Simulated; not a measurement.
# AlH₇N₂O: what the fields show

Input file:

```
crystal:
  periodic: [false, false, false]
  atoms:
    - { symbol: Al, position_ang: [0.168501, 0.117416, 0.098059] }
    - { symbol: "N", position_ang: [0.190656, 0.005862, 1.977749] }
    - { symbol: H, position_ang: [-0.657014, 0.22734, 2.508417] }
    - { symbol: H, position_ang: [1.009843, 0.251503, 2.541422] }
    - { symbol: "N", position_ang: [1.673598, 0.495332, -0.780288] }
    - { symbol: H, position_ang: [2.607311, 0.569213, -0.37044] }
    - { symbol: H, position_ang: [1.749529, 0.473454, -1.799878] }
    - { symbol: H, position_ang: [-1.241675, 0.069243, -0.63612] }
    - { symbol: O, position_ang: [0.159542, -2.78836, 0.704212] }
    - { symbol: H, position_ang: [-0.795482, -2.967952, 0.623285] }
    - { symbol: H, position_ang: [0.21359, -2.196252, 1.502882] }
basis:
  gaussian: { orbitals: def2-SVP }
hamiltonian:
  xc: pbe
  dispersion: d4
relax:
  f_tol: 0.03
  max_steps: 50
output:
  orbitals: {}
```

Command:

```sh
dft run input.yaml --threads 2 --pin off --max-ram 3072MiB --backend cpu --events-out ev --progress --plain --runs-dir out
```

The fields are those of the run's last geometry, not of the input's.

Method: RKS PBE-D4/def2-SVP.

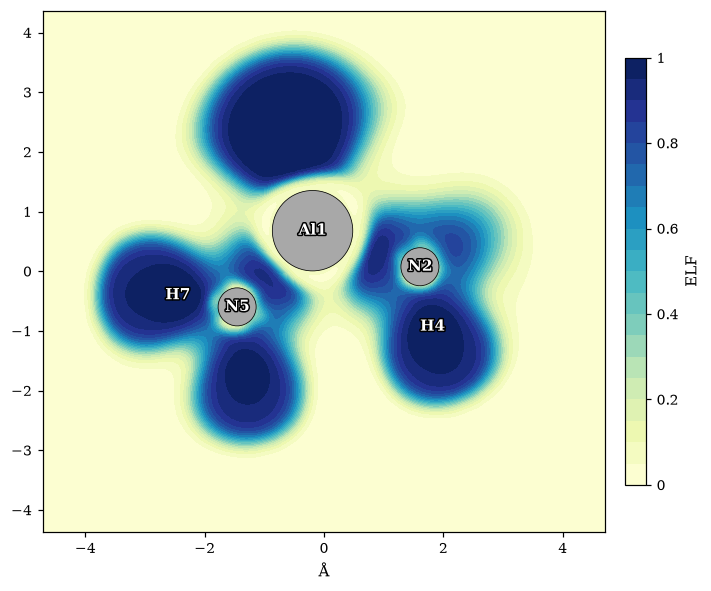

Figure 1. ELF on the plane of atoms Al1, N5 and H7. Grey discs cover the atomic cores.

Q: Interpret the plot.

A: Atoms in the plane: Al, N and H.
Al–N (1.80 Å): the ELF peaks at about 0.90 in the valence shell of N, 0.7 Å from its nucleus, and is about 0.65 at the midpoint.
Al–N (1.90 Å): the ELF peaks at about 0.95 between the atoms, as expected for a polar covalent bond.
N–H (1.02 Å): the ELF climbs to about 1 towards the hydrogen, as it does in any bond to H (a covalent bond by its length).

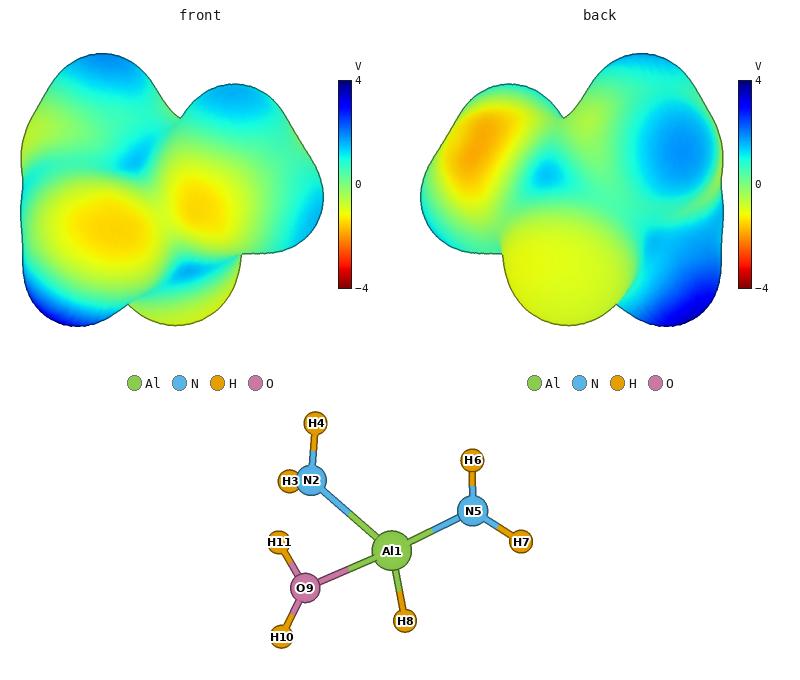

Figure 2. The electrostatic potential painted on the density surface at 0.004 e/bohr³, seen from the front and from behind; the colour scale runs from red (negative) to blue (positive). The bare structure is drawn below in the same view.

Q: Describe the electrostatic potential map.

A: The most negative region (about −1.8 V) lies over N5, the most positive (about +3.3 V) over H10. N5 is a likely acceptor of a hydrogen bond.

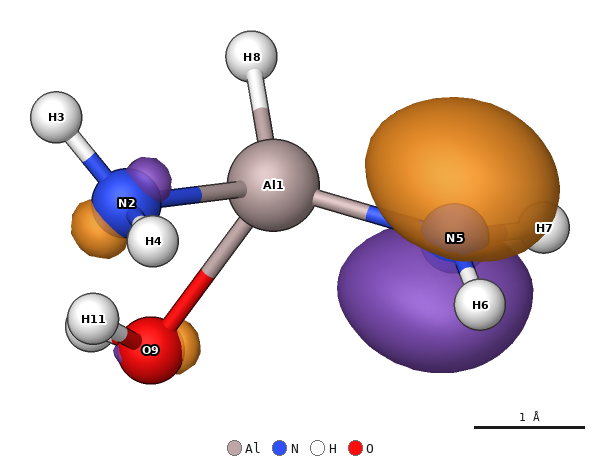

Figure 3. The HOMO at ±0.2 Å⁻³ᐟ² (orange and purple are the two phases), seen from one side.

Q: Where does this orbital lie, and at what energy?

A: By Hirshfeld shares it lies mainly on N5 (about 70 %); largely a lone pair of N5. Its energy is −4.86 eV.

A run of the PBE-D4/def2-SVP relaxation behind this (11 atoms in its input) needed 19 s of wall time on 2 threads of Arm Neoverse V1, with a peak memory of 0.13 GiB. The host was shared with other jobs. The program was a development build.
